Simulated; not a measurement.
## Molecular dynamics, with input and output: ZrNH5SCl2O (part 1 of 4)

The run: molecular dynamics of ZrNH5SCl2O. Method and program: RKS PBE-D4/def2-SVP.

It belongs to a series of runs on one base structure; here: dynamics from the highest image of the converged band. Figures and captions count atoms from 1; the log counts them from 0 in places.

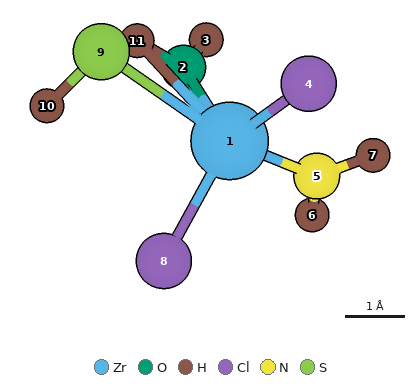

The structure as given in the input (ball-and-stick view, seen at a tilt; atoms are numbered from 1 in the order of the input). Sticks mark near contacts.

### The input
```yaml
crystal:
  periodic: [false, false, false]
  atoms:
    - { symbol: Zr, position_ang: [0.150971, -0.322893, -0.20761] }
    - { symbol: O, position_ang: [-0.188146, -0.211244, 1.900553] }
    - { symbol: H, position_ang: [-0.346413, 0.520381, 2.526206] }
    - { symbol: Cl, position_ang: [2.200895, 0.474224, -1.053696] }
    - { symbol: "N", position_ang: [-0.930766, 1.372582, -0.486935] }
    - { symbol: H, position_ang: [-1.954453, 1.462037, -0.455814] }
    - { symbol: H, position_ang: [-0.530501, 2.307053, -0.639135] }
    - { symbol: Cl, position_ang: [-1.195992, -1.872876, -1.38379] }
    - { symbol: S, position_ang: [1.447039, -2.303378, 1.268625] }
    - { symbol: H, position_ang: [0.417451, -3.194317, 1.211145] }
    - { symbol: H, position_ang: [0.533712, -1.11277, 2.100553] }
basis:
  gaussian: { orbitals: def2-SVP }
hamiltonian:
  xc: pbe
  dispersion: d4
md:
  timestep: 0.5
  n_steps: 200
  ensemble: nve
  temperature: 100.0
  initial_velocities: maxwell_boltzmann
  seed: 3792
```

Launch command:
```bash
dft run input.yaml --threads 4 --pin off --max-ram 5120MiB --backend cpu --events-out ev --progress --plain --runs-dir out
```

### Log
```
Engine: dft, aarch64-unknown-linux-gnu
Functional definition: PBE
  parameter kappa = 0.804
  parameter beta = 0.06672455060314922
  exchange = pbe_x(kappa = kappa, mu = beta*pi^2/3)
  correlation = pbe_c(beta = beta)
1478 factors; their error is unknown
mean field evaluation 1: about -40740.5550 eV, gradient 8.3e1 eV
mean field evaluation 2: about -40616.5654 eV, gradient 2.3e2 eV
mean field evaluation 4: about -40751.6853 eV, gradient 3.1e1 eV
mean field evaluation 8: about -40754.2428 eV, gradient 5.4e-1 eV
mean field evaluation 16: about -40754.1775 eV, gradient 1.5e-3 eV
mean field -40754.17751545 eV, -1497.6883995193 hartree, gradient 5.1e-5 eV, S^2 0.000000; 0 other end points of the search recorded, 0 dependent functions left out
the calculation of the forces begins
reference -40754.17760823 eV, -1497.6884029286 hartree; 41, 41 occupied and 97, 97 virtual orbitals, 1478 factors
md step     0: t =     0.00 fs  T =   100.0 K  F+E_penalty+E_count = -40754.53445144 eV  E_kin = 0.116334 eV  conserved = -40754.41811744 eV  (31 SCF iters)
these checks for a lower state are left out or cut short: starts, cluster_reference, orbital_swaps, neighbouring_geometries, increment
1478 factors; their error is unknown
mean field -40754.17210695 eV, -1497.6882007606 hartree, gradient 2.5e-5 eV, S^2 0.000000; 0 other end points of the search recorded, 0 dependent functions left out
the calculation of the forces begins
reference -40754.17219974 eV, -1497.6882041704 hartree; 41, 41 occupied and 97, 97 virtual orbitals, 1478 factors
md step     1: t =     0.50 fs  T =    95.4 K  F+E_penalty+E_count = -40754.52898241 eV  E_kin = 0.110997 eV  conserved = -40754.41798516 eV  (31 SCF iters, 3 dispersion substeps)
[... from here on the SCF iterations and repeated set-up lines of each step are left out, up to the last step ...]
md step     2: t =     1.00 fs  T =    83.6 K  F+E_penalty+E_count = -40754.51485069 eV  E_kin = 0.097263 eV  conserved = -40754.41758740 eV  (31 SCF iters, 3 dispersion substeps)
md step     3: t =     1.50 fs  T =    69.8 K  F+E_penalty+E_count = -40754.49829180 eV  E_kin = 0.081187 eV  conserved = -40754.41710525 eV  (31 SCF iters, 3 dispersion substeps)
md step     4: t =     2.00 fs  T =    60.1 K  F+E_penalty+E_count = -40754.48676353 eV  E_kin = 0.069972 eV  conserved = -40754.41679153 eV  (32 SCF iters, 3 dispersion substeps)
md step     5: t =     2.50 fs  T =    58.7 K  F+E_penalty+E_count = -40754.48510009 eV  E_kin = 0.068287 eV  conserved = -40754.41681338 eV  (32 SCF iters, 3 dispersion substeps)
md step     6: t =     3.00 fs  T =    65.2 K  F+E_penalty+E_count = -40754.49299561 eV  E_kin = 0.075860 eV  conserved = -40754.41713585 eV  (32 SCF iters, 3 dispersion substeps)
md step     7: t =     3.50 fs  T =    75.6 K  F+E_penalty+E_count = -40754.50550005 eV  E_kin = 0.087939 eV  conserved = -40754.41756145 eV  (32 SCF iters, 3 dispersion substeps)
md step     8: t =     4.00 fs  T =    84.3 K  F+E_penalty+E_count = -40754.51597481 eV  E_kin = 0.098097 eV  conserved = -40754.41787775 eV  (32 SCF iters, 3 dispersion substeps)
md step     9: t =     4.50 fs  T =    87.2 K  F+E_penalty+E_count = -40754.51937151 eV  E_kin = 0.101402 eV  conserved = -40754.41796958 eV  (31 SCF iters, 3 dispersion substeps)
md step    10: t =     5.00 fs  T =    82.8 K  F+E_penalty+E_count = -40754.51411374 eV  E_kin = 0.096280 eV  conserved = -40754.41783372 eV  (31 SCF iters, 3 dispersion substeps)
md step    11: t =     5.50 fs  T =    72.8 K  F+E_penalty+E_count = -40754.50224753 eV  E_kin = 0.084708 eV  conserved = -40754.41753921 eV  (30 SCF iters, 3 dispersion substeps)
md step    12: t =     6.00 fs  T =    61.2 K  F+E_penalty+E_count = -40754.48837287 eV  E_kin = 0.071178 eV  conserved = -40754.41719507 eV  (31 SCF iters, 3 dispersion substeps)
md step    13: t =     6.50 fs  T =    52.4 K  F+E_penalty+E_count = -40754.47789234 eV  E_kin = 0.060965 eV  conserved = -40754.41692739 eV  (32 SCF iters, 3 dispersion substeps)
md step    14: t =     7.00 fs  T =    50.0 K  F+E_penalty+E_count = -40754.47498700 eV  E_kin = 0.058138 eV  conserved = -40754.41684915 eV  (32 SCF iters, 3 dispersion substeps)
md step    15: t =     7.50 fs  T =    54.9 K  F+E_penalty+E_count = -40754.48085126 eV  E_kin = 0.063840 eV  conserved = -40754.41701153 eV  (32 SCF iters, 3 dispersion substeps)
md step    16: t =     8.00 fs  T =    65.0 K  F+E_penalty+E_count = -40754.49293656 eV  E_kin = 0.075572 eV  conserved = -40754.41736411 eV  (32 SCF iters, 3 dispersion substeps)
md step    17: t =     8.50 fs  T =    75.7 K  F+E_penalty+E_count = -40754.50578165 eV  E_kin = 0.088023 eV  conserved = -40754.41775885 eV  (32 SCF iters, 3 dispersion substeps)
md step    18: t =     9.00 fs  T =    81.9 K  F+E_penalty+E_count = -40754.51332912 eV  E_kin = 0.095320 eV  conserved = -40754.41800874 eV  (31 SCF iters, 3 dispersion substeps)
md step    19: t =     9.50 fs  T =    80.7 K  F+E_penalty+E_count = -40754.51181432 eV  E_kin = 0.093838 eV  conserved = -40754.41797654 eV  (31 SCF iters, 3 dispersion substeps)
md step    20: t =    10.00 fs  T =    72.4 K  F+E_penalty+E_count = -40754.50183913 eV  E_kin = 0.084180 eV  conserved = -40754.41765876 eV  (31 SCF iters, 3 dispersion substeps)
md step    21: t =    10.50 fs  T =    61.2 K  F+E_penalty+E_count = -40754.48835490 eV  E_kin = 0.071139 eV  conserved = -40754.41721598 eV  (31 SCF iters, 3 dispersion substeps)
md step    22: t =    11.00 fs  T =    52.7 K  F+E_penalty+E_count = -40754.47816964 eV  E_kin = 0.061273 eV  conserved = -40754.41689684 eV  (32 SCF iters, 3 dispersion substeps)
md step    23: t =    11.50 fs  T =    51.0 K  F+E_penalty+E_count = -40754.47618290 eV  E_kin = 0.059306 eV  conserved = -40754.41687642 eV  (32 SCF iters, 3 dispersion substeps)
md step    24: t =    12.00 fs  T =    56.4 K  F+E_penalty+E_count = -40754.48274441 eV  E_kin = 0.065608 eV  conserved = -40754.41713673 eV  (32 SCF iters, 3 dispersion substeps)
md step    25: t =    12.50 fs  T =    65.6 K  F+E_penalty+E_count = -40754.49387522 eV  E_kin = 0.076373 eV  conserved = -40754.41750239 eV  (32 SCF iters, 3 dispersion substeps)
md step    26: t =    13.00 fs  T =    74.0 K  F+E_penalty+E_count = -40754.50386698 eV  E_kin = 0.086084 eV  conserved = -40754.41778264 eV  (32 SCF iters, 3 dispersion substeps)
md step    27: t =    13.50 fs  T =    77.7 K  F+E_penalty+E_count = -40754.50821321 eV  E_kin = 0.090335 eV  conserved = -40754.41787829 eV  (31 SCF iters, 3 dispersion substeps)
md step    28: t =    14.00 fs  T =    75.2 K  F+E_penalty+E_count = -40754.50524424 eV  E_kin = 0.087454 eV  conserved = -40754.41779000 eV  (31 SCF iters, 3 dispersion substeps)
md step    29: t =    14.50 fs  T =    67.6 K  F+E_penalty+E_count = -40754.49622773 eV  E_kin = 0.078654 eV  conserved = -40754.41757353 eV  (32 SCF iters, 3 dispersion substeps)
md step    30: t =    15.00 fs  T =    57.8 K  F+E_penalty+E_count = -40754.48453658 eV  E_kin = 0.067233 eV  conserved = -40754.41730314 eV  (32 SCF iters, 3 dispersion substeps)
md step    31: t =    15.50 fs  T =    49.3 K  F+E_penalty+E_count = -40754.47444842 eV  E_kin = 0.057388 eV  conserved = -40754.41706035 eV  (32 SCF iters, 3 dispersion substeps)
md step    32: t =    16.00 fs  T =    45.4 K  F+E_penalty+E_count = -40754.46979543 eV  E_kin = 0.052864 eV  conserved = -40754.41693174 eV  (32 SCF iters, 3 dispersion substeps)
md step    33: t =    16.50 fs  T =    47.8 K  F+E_penalty+E_count = -40754.47257549 eV  E_kin = 0.055588 eV  conserved = -40754.41698720 eV  (32 SCF iters, 3 dispersion substeps)
md step    34: t =    17.00 fs  T =    55.6 K  F+E_penalty+E_count = -40754.48189435 eV  E_kin = 0.064658 eV  conserved = -40754.41723650 eV  (32 SCF iters, 3 dispersion substeps)
md step    35: t =    17.50 fs  T =    65.6 K  F+E_penalty+E_count = -40754.49388741 eV  E_kin = 0.076294 eV  conserved = -40754.41759361 eV  (32 SCF iters, 3 dispersion substeps)
md step    36: t =    18.00 fs  T =    73.2 K  F+E_penalty+E_count = -40754.50310303 eV  E_kin = 0.085210 eV  conserved = -40754.41789318 eV  (31 SCF iters, 3 dispersion substeps)
md step    37: t =    18.50 fs  T =    74.9 K  F+E_penalty+E_count = -40754.50505407 eV  E_kin = 0.087085 eV  conserved = -40754.41796879 eV  (31 SCF iters, 3 dispersion substeps)
md step    38: t =    19.00 fs  T =    69.6 K  F+E_penalty+E_count = -40754.49870860 eV  E_kin = 0.080946 eV  conserved = -40754.41776268 eV  (31 SCF iters, 3 dispersion substeps)
md step    39: t =    19.50 fs  T =    60.1 K  F+E_penalty+E_count = -40754.48729814 eV  E_kin = 0.069912 eV  conserved = -40754.41738633 eV  (31 SCF iters, 3 dispersion substeps)
md step    40: t =    20.00 fs  T =    51.2 K  F+E_penalty+E_count = -40754.47659212 eV  E_kin = 0.059529 eV  conserved = -40754.41706315 eV  (32 SCF iters, 3 dispersion substeps)
md step    41: t =    20.50 fs  T =    46.9 K  F+E_penalty+E_count = -40754.47153807 eV  E_kin = 0.054566 eV  conserved = -40754.41697194 eV  (32 SCF iters, 3 dispersion substeps)
md step    42: t =    21.00 fs  T =    48.5 K  F+E_penalty+E_count = -40754.47357359 eV  E_kin = 0.056451 eV  conserved = -40754.41712306 eV  (32 SCF iters, 3 dispersion substeps)
md step    43: t =    21.50 fs  T =    54.2 K  F+E_penalty+E_count = -40754.48041349 eV  E_kin = 0.063032 eV  conserved = -40754.41738161 eV  (32 SCF iters, 3 dispersion substeps)
md step    44: t =    22.00 fs  T =    60.5 K  F+E_penalty+E_count = -40754.48801631 eV  E_kin = 0.070422 eV  conserved = -40754.41759414 eV  (32 SCF iters, 3 dispersion substeps)
md step    45: t =    22.50 fs  T =    64.7 K  F+E_penalty+E_count = -40754.49292846 eV  E_kin = 0.075245 eV  conserved = -40754.41768320 eV  (32 SCF iters, 3 dispersion substeps)
md step    46: t =    23.00 fs  T =    65.3 K  F+E_penalty+E_count = -40754.49356916 eV  E_kin = 0.075917 eV  conserved = -40754.41765261 eV  (31 SCF iters, 3 dispersion substeps)
md step    47: t =    23.50 fs  T =    62.5 K  F+E_penalty+E_count = -40754.49028095 eV  E_kin = 0.072737 eV  conserved = -40754.41754347 eV  (32 SCF iters, 3 dispersion substeps)
md step    48: t =    24.00 fs  T =    57.9 K  F+E_penalty+E_count = -40754.48473918 eV  E_kin = 0.067341 eV  conserved = -40754.41739856 eV  (32 SCF iters, 3 dispersion substeps)
md step    49: t =    24.50 fs  T =    53.3 K  F+E_penalty+E_count = -40754.47926516 eV  E_kin = 0.062012 eV  conserved = -40754.41725352 eV  (32 SCF iters, 3 dispersion substeps)
md step    50: t =    25.00 fs  T =    50.8 K  F+E_penalty+E_count = -40754.47619927 eV  E_kin = 0.059051 eV  conserved = -40754.41714857 eV  (32 SCF iters, 3 dispersion substeps)
md step    51: t =    25.50 fs  T =    51.6 K  F+E_penalty+E_count = -40754.47721400 eV  E_kin = 0.060080 eV  conserved = -40754.41713357 eV  (32 SCF iters, 3 dispersion substeps)
md step    52: t =    26.00 fs  T =    56.1 K  F+E_penalty+E_count = -40754.48253475 eV  E_kin = 0.065288 eV  conserved = -40754.41724698 eV  (32 SCF iters, 3 dispersion substeps)
md step    53: t =    26.50 fs  T =    62.7 K  F+E_penalty+E_count = -40754.49040598 eV  E_kin = 0.072934 eV  conserved = -40754.41747155 eV  (32 SCF iters, 3 dispersion substeps)
md step    54: t =    27.00 fs  T =    68.5 K  F+E_penalty+E_count = -40754.49743157 eV  E_kin = 0.079723 eV  conserved = -40754.41770858 eV  (32 SCF iters, 3 dispersion substeps)
md step    55: t =    27.50 fs  T =    70.7 K  F+E_penalty+E_count = -40754.50011847 eV  E_kin = 0.082304 eV  conserved = -40754.41781462 eV  (32 SCF iters, 3 dispersion substeps)
md step    56: t =    28.00 fs  T =    68.2 K  F+E_penalty+E_count = -40754.49701348 eV  E_kin = 0.079312 eV  conserved = -40754.41770196 eV  (32 SCF iters, 3 dispersion substeps)
md step    57: t =    28.50 fs  T =    62.3 K  F+E_penalty+E_count = -40754.48994171 eV  E_kin = 0.072514 eV  conserved = -40754.41742739 eV  (31 SCF iters, 3 dispersion substeps)
md step    58: t =    29.00 fs  T =    56.7 K  F+E_penalty+E_count = -40754.48310371 eV  E_kin = 0.065934 eV  conserved = -40754.41716943 eV  (32 SCF iters, 3 dispersion substeps)
md step    59: t =    29.50 fs  T =    54.4 K  F+E_penalty+E_count = -40754.48041490 eV  E_kin = 0.063325 eV  conserved = -40754.41708991 eV  (31 SCF iters, 3 dispersion substeps)
md step    60: t =    30.00 fs  T =    56.6 K  F+E_penalty+E_count = -40754.48310131 eV  E_kin = 0.065893 eV  conserved = -40754.41720834 eV  (32 SCF iters, 3 dispersion substeps)
md step    61: t =    30.50 fs  T =    61.8 K  F+E_penalty+E_count = -40754.48936267 eV  E_kin = 0.071950 eV  conserved = -40754.41741307 eV  (32 SCF iters, 3 dispersion substeps)
md step    62: t =    31.00 fs  T =    67.4 K  F+E_penalty+E_count = -40754.49598855 eV  E_kin = 0.078415 eV  conserved = -40754.41757401 eV  (32 SCF iters, 3 dispersion substeps)
md step    63: t =    31.50 fs  T =    71.1 K  F+E_penalty+E_count = -40754.50033331 eV  E_kin = 0.082704 eV  conserved = -40754.41762945 eV  (32 SCF iters, 3 dispersion substeps)
md step    64: t =    32.00 fs  T =    72.0 K  F+E_penalty+E_count = -40754.50133993 eV  E_kin = 0.083749 eV  conserved = -40754.41759044 eV  (32 SCF iters, 3 dispersion substeps)
md step    65: t =    32.50 fs  T =    70.5 K  F+E_penalty+E_count = -40754.49946173 eV  E_kin = 0.081962 eV  conserved = -40754.41750007 eV  (32 SCF iters, 3 dispersion substeps)
md step    66: t =    33.00 fs  T =    67.6 K  F+E_penalty+E_count = -40754.49603697 eV  E_kin = 0.078638 eV  conserved = -40754.41739922 eV  (32 SCF iters, 3 dispersion substeps)
md step    67: t =    33.50 fs  T =    64.8 K  F+E_penalty+E_count = -40754.49264785 eV  E_kin = 0.075334 eV  conserved = -40754.41731340 eV  (31 SCF iters, 3 dispersion substeps)
md step    68: t =    34.00 fs  T =    63.1 K  F+E_penalty+E_count = -40754.49067691 eV  E_kin = 0.073417 eV  conserved = -40754.41725983 eV  (32 SCF iters, 3 dispersion substeps)
md step    69: t =    34.50 fs  T =    63.4 K  F+E_penalty+E_count = -40754.49099403 eV  E_kin = 0.073737 eV  conserved = -40754.41725712 eV  (32 SCF iters, 3 dispersion substeps)
md step    70: t =    35.00 fs  T =    65.6 K  F+E_penalty+E_count = -40754.49365098 eV  E_kin = 0.076327 eV  conserved = -40754.41732391 eV  (32 SCF iters, 3 dispersion substeps)
md step    71: t =    35.50 fs  T =    68.9 K  F+E_penalty+E_count = -40754.49762870 eV  E_kin = 0.080173 eV  conserved = -40754.41745572 eV  (32 SCF iters, 3 dispersion substeps)
md step    72: t =    36.00 fs  T =    71.7 K  F+E_penalty+E_count = -40754.50096201 eV  E_kin = 0.083361 eV  conserved = -40754.41760067 eV  (32 SCF iters, 3 dispersion substeps)
md step    73: t =    36.50 fs  T =    72.1 K  F+E_penalty+E_count = -40754.50157025 eV  E_kin = 0.083902 eV  conserved = -40754.41766827 eV  (32 SCF iters, 3 dispersion substeps)
md step    74: t =    37.00 fs  T =    69.6 K  F+E_penalty+E_count = -40754.49859344 eV  E_kin = 0.080998 eV  conserved = -40754.41759536 eV  (32 SCF iters, 3 dispersion substeps)
md step    75: t =    37.50 fs  T =    65.2 K  F+E_penalty+E_count = -40754.49325844 eV  E_kin = 0.075839 eV  conserved = -40754.41741914 eV  (32 SCF iters, 3 dispersion substeps)
md step    76: t =    38.00 fs  T =    61.0 K  F+E_penalty+E_count = -40754.48826688 eV  E_kin = 0.071000 eV  conserved = -40754.41726702 eV  (32 SCF iters, 3 dispersion substeps)
md step    77: t =    38.50 fs  T =    59.0 K  F+E_penalty+E_count = -40754.48591212 eV  E_kin = 0.068666 eV  conserved = -40754.41724618 eV  (32 SCF iters, 3 dispersion substeps)
md step    78: t =    39.00 fs  T =    59.4 K  F+E_penalty+E_count = -40754.48650744 eV  E_kin = 0.069159 eV  conserved = -40754.41734805 eV  (32 SCF iters, 3 dispersion substeps)
md step    79: t =    39.50 fs  T =    61.0 K  F+E_penalty+E_count = -40754.48849016 eV  E_kin = 0.071018 eV  conserved = -40754.41747171 eV  (32 SCF iters, 3 dispersion substeps)
md step    80: t =    40.00 fs  T =    62.2 K  F+E_penalty+E_count = -40754.48988849 eV  E_kin = 0.072362 eV  conserved = -40754.41752627 eV  (32 SCF iters, 3 dispersion substeps)
md step    81: t =    40.50 fs  T =    62.1 K  F+E_penalty+E_count = -40754.48970767 eV  E_kin = 0.072215 eV  conserved = -40754.41749316 eV  (32 SCF iters, 3 dispersion substeps)
md step    82: t =    41.00 fs  T =    60.9 K  F+E_penalty+E_count = -40754.48828575 eV  E_kin = 0.070874 eV  conserved = -40754.41741147 eV  (32 SCF iters, 3 dispersion substeps)
md step    83: t =    41.50 fs  T =    59.7 K  F+E_penalty+E_count = -40754.48676208 eV  E_kin = 0.069429 eV  conserved = -40754.41733290 eV  (32 SCF iters, 3 dispersion substeps)
md step    84: t =    42.00 fs  T =    59.3 K  F+E_penalty+E_count = -40754.48629849 eV  E_kin = 0.069006 eV  conserved = -40754.41729255 eV  (31 SCF iters, 3 dispersion substeps)
md step    85: t =    42.50 fs  T =    60.4 K  F+E_penalty+E_count = -40754.48752316 eV  E_kin = 0.070223 eV  conserved = -40754.41730066 eV  (32 SCF iters, 3 dispersion substeps)
md step    86: t =    43.00 fs  T =    62.7 K  F+E_penalty+E_count = -40754.49034174 eV  E_kin = 0.072993 eV  conserved = -40754.41734885 eV  (32 SCF iters, 3 dispersion substeps)
md step    87: t =    43.50 fs  T =    65.9 K  F+E_penalty+E_count = -40754.49404556 eV  E_kin = 0.076626 eV  conserved = -40754.41741982 eV  (32 SCF iters, 3 dispersion substeps)
md step    88: t =    44.00 fs  T =    68.8 K  F+E_penalty+E_count = -40754.49757567 eV  E_kin = 0.080080 eV  conserved = -40754.41749560 eV  (32 SCF iters, 3 dispersion substeps)
md step    89: t =    44.50 fs  T =    70.7 K  F+E_penalty+E_count = -40754.49982419 eV  E_kin = 0.082268 eV  conserved = -40754.41755614 eV  (32 SCF iters, 3 dispersion substeps)
md step    90: t =    45.00 fs  T =    70.8 K  F+E_penalty+E_count = -40754.49996929 eV  E_kin = 0.082395 eV  conserved = -40754.41757453 eV  (32 SCF iters, 3 dispersion substeps)
md step    91: t =    45.50 fs  T =    69.1 K  F+E_penalty+E_count = -40754.49790032 eV  E_kin = 0.080379 eV  conserved = -40754.41752124 eV  (32 SCF iters, 3 dispersion substeps)
md step    92: t =    46.00 fs  T =    66.4 K  F+E_penalty+E_count = -40754.49462222 eV  E_kin = 0.077226 eV  conserved = -40754.41739637 eV  (32 SCF iters, 3 dispersion substeps)
md step    93: t =    46.50 fs  T =    64.4 K  F+E_penalty+E_count = -40754.49216526 eV  E_kin = 0.074901 eV  conserved = -40754.41726408 eV  (32 SCF iters, 3 dispersion substeps)
md step    94: t =    47.00 fs  T =    64.8 K  F+E_penalty+E_count = -40754.49256634 eV  E_kin = 0.075340 eV  conserved = -40754.41722635 eV  (32 SCF iters, 3 dispersion substeps)
md step    95: t =    47.50 fs  T =    67.9 K  F+E_penalty+E_count = -40754.49636848 eV  E_kin = 0.079039 eV  conserved = -40754.41732967 eV  (31 SCF iters, 3 dispersion substeps)
md step    96: t =    48.00 fs  T =    72.6 K  F+E_penalty+E_count = -40754.50197156 eV  E_kin = 0.084465 eV  conserved = -40754.41750612 eV  (32 SCF iters, 3 dispersion substeps)
md step    97: t =    48.50 fs  T =    76.5 K  F+E_penalty+E_count = -40754.50664029 eV  E_kin = 0.089010 eV  conserved = -40754.41763076 eV  (32 SCF iters, 3 dispersion substeps)
md step    98: t =    49.00 fs  T =    78.0 K  F+E_penalty+E_count = -40754.50835146 eV  E_kin = 0.090720 eV  conserved = -40754.41763117 eV  (32 SCF iters, 3 dispersion substeps)
md step    99: t =    49.50 fs  T =    76.8 K  F+E_penalty+E_count = -40754.50691980 eV  E_kin = 0.089390 eV  conserved = -40754.41752931 eV  (32 SCF iters, 3 dispersion substeps)
```

Time and hardware: the PBE-D4/def2-SVP dynamics run behind this (11 atoms in its input) took 6.7 min of wall time on 4 threads of Arm Neoverse V2, with a peak memory of 0.22 GiB. The host was shared, and the program was a development build.
